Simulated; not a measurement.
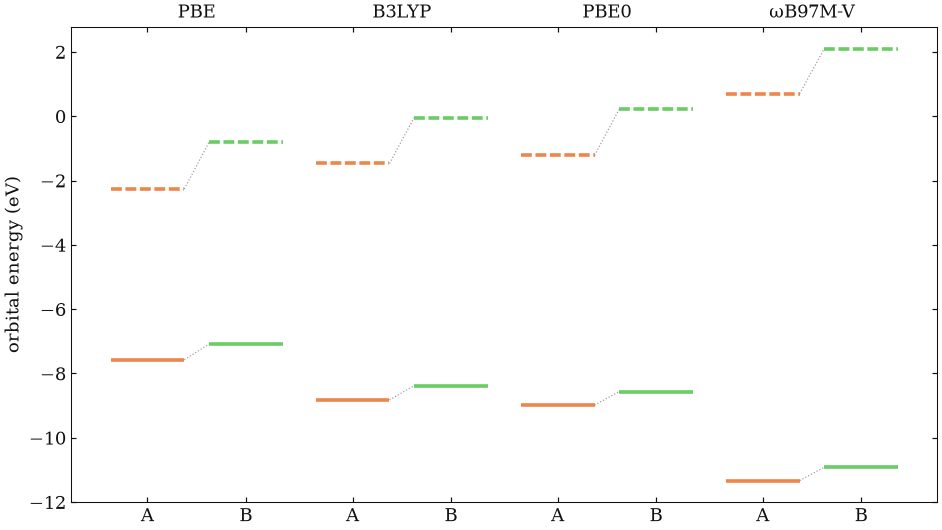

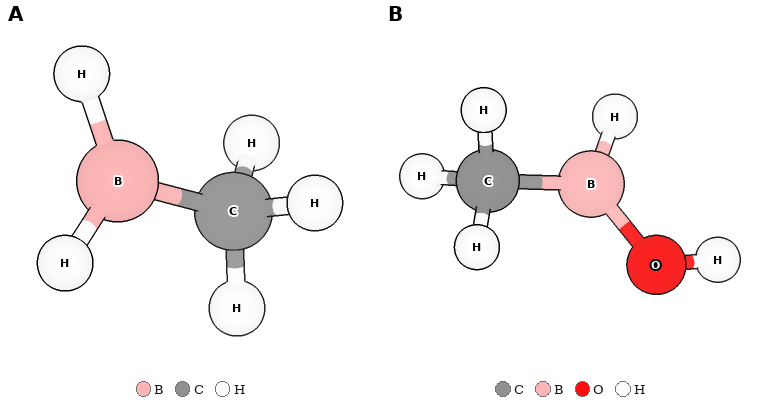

One change: A, CH₅B (SMILES BC), becomes B, CH₅BO (SMILES CBO). H on B is replaced by OH. HOMO (solid) and LUMO (dashed) computed in def2-TZVPP at PBE0-D4/def2-TZVP geometries, both minima by their frequencies, gas phase. Empty levels above zero depend strongly on the basis.

What does the change do to HOMO and LUMO?

Answer. PBE: the HOMO rises by 0.48 eV, the LUMO rises by 1.46 eV, and the separation goes from 5.31 to 6.29 eV. B3LYP: the HOMO rises by 0.44 eV, the LUMO rises by 1.42 eV, and the separation goes from 7.35 to 8.33 eV. PBE0: the HOMO rises by 0.42 eV, the LUMO rises by 1.43 eV, and the separation goes from 7.77 to 8.78 eV. ωB97M-V: the HOMO rises by 0.41 eV, the LUMO rises by 1.40 eV, and the separation goes from 12.04 to 13.02 eV.

Do the functionals agree on the effect?

Answer. They agree on the direction for both levels; the HOMO shift lies between 0.41 and 0.48 eV and the LUMO shift between 1.40 and 1.46 eV, while the separations themselves differ by up to 6.7 eV between functionals.
